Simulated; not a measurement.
# AlGeF (singlet): trial inputs and their diagnosis

3 inputs are run for AlGeF (singlet) as typed; the log has to tell whether the result can be used and what must change.

Method: the settings change from run to run; program: unnamed code, Gaussian basis.

37 further runs of the same task are left out: 10 for a known fault of the program, 13 that didn't finish, 14 set aside as unsound or not needed. Runs told in other sessions of the task aren't counted.

## 1. The system

The geometry is a PBE0/def2-TZVP stationary point (not a proven minimum) of the parent state, kept for this charge and spin. No spin-orbit coupling is included. The filled d shell of Ge may be among the frozen orbitals whatever the setting's name suggests.

3 atoms, charge 0, spin multiplicity 1.

Atoms are counted from 1 here; the program's logs count them from 0.

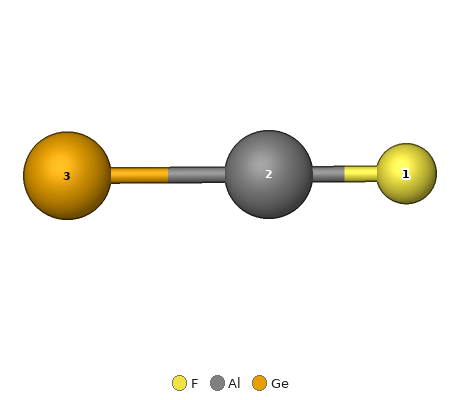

The structure; fluorine yellow, aluminium grey, germanium amber; atoms are numbered from 1 in the order of the file.

## 2. Attempt 1

in.yaml

```yaml
crystal:
  periodic: [false, false, false]
  atoms:
    - {symbol: F, position_ang: [0.000000, 0.000000, -1.903100]}
    - {symbol: Al, position_ang: [0.000000, 0.000000, -0.254900]}
    - {symbol: Ge, position_ang: [0.000000, 0.000000, 2.158000]}
basis:
  gaussian: {orbitals: STO-3G, point_charges: [{charge: 0.50, position_ang: [4.820, 0.515, 0.923]}]}
magnetization: {spin_polarized: false, initial_magnetization: 1}
correlation: {method: ccsdt_q, electrons: valence}
scf: {lower_state_search: full}
```

Command:

```sh
$ dft run in.yaml --threads 1 --pin off --events-out ev --progress --plain --max-ram 2393MiB
```

Standard output:

```text
Error: a molecule whose nuclei and cores have a total charge of 54 cannot have a net charge of 0 together with 1 unpaired electrons
```

Wall time 0.03 s (1 thread of Arm Neoverse N1, shared host).

What is wrong: The run was refused. The number of unpaired electrons doesn't fit the electron count. Cure: make charge and initial_magnetization agree.

## 3. Attempt 2

in.yaml

```yaml
crystal:
  periodic: [false, false, false]
  atoms:
    - {symbol: F, position_ang: [0.000000, 0.000000, -1.903100]}
    - {symbol: Al, position_ang: [0.000000, 0.000000, -0.254900]}
    - {symbol: Ge, position_ang: [0.000000, 0.000000, 2.158000]}
basis:
  gaussian: {orbitals: def2-SVP}
correlation: {active_space: {window: {electrons: 2, orbitals: 2}}}
magnetization: {spin_polarized: true, initial_magnetization: 0}
```

Same command.

Standard output:

```text
Error: invalid value for `correlation.active_space`: it starts from restricted Hartree–Fock orbitals; set hamiltonian.xc: hf without magnetization.spin_polarized
```

It took 0.03 s on 1 thread of Arm Neoverse N1, shared host.

**Diagnosis.** The run was refused. An active space is asked on unrestricted orbitals. Cure: drop spin_polarized: true.

## 4. Attempt 3

in.yaml

```yaml
crystal:
  periodic: [false, false, false]
  atoms:
    - {symbol: F, position_ang: [0.000000, 0.000000, -1.903100]}
    - {symbol: Al, position_ang: [0.000000, 0.000000, -0.254900]}
    - {symbol: Ge, position_ang: [0.000000, 0.000000, 2.158000]}
basis:
  gaussian: {orbitals: STO-3G, point_charges: [{charge: 1.00, position_ang: [3.395, 0.562, 0.659]}]}
magnetization: {spin_polarized: false, initial_magnetization: 1}
correlation: {method: fic_mrcisd_q, electrons: outside_noble_gas, active_space: {window: {electrons: 6, orbitals: 6}}}
```

Launched as before.

Standard output:

```text
Error: a molecule whose nuclei and cores have a total charge of 54 cannot have a net charge of 0 together with 1 unpaired electrons
```

It took 0.03 s on 1 thread of Arm Neoverse N1, shared host.

What is wrong: The run was refused. The number of unpaired electrons doesn't fit the electron count. To mend it, make charge and initial_magnetization agree.

## 5. How the runs ended

```csv
attempt,level,ended,cause,time
1,CCSDT(Q) on ROHF/STO-3G,refused,the number of unpaired electrons doesn't fit the electron count,0.03 s
2,"CASSCF(2,2)/def2-SVP",refused,an active space is asked on unrestricted orbitals,0.03 s
3,"MRCISD+Q(6,6)/STO-3G",refused,the number of unpaired electrons doesn't fit the electron count,0.03 s
```

3 refused.
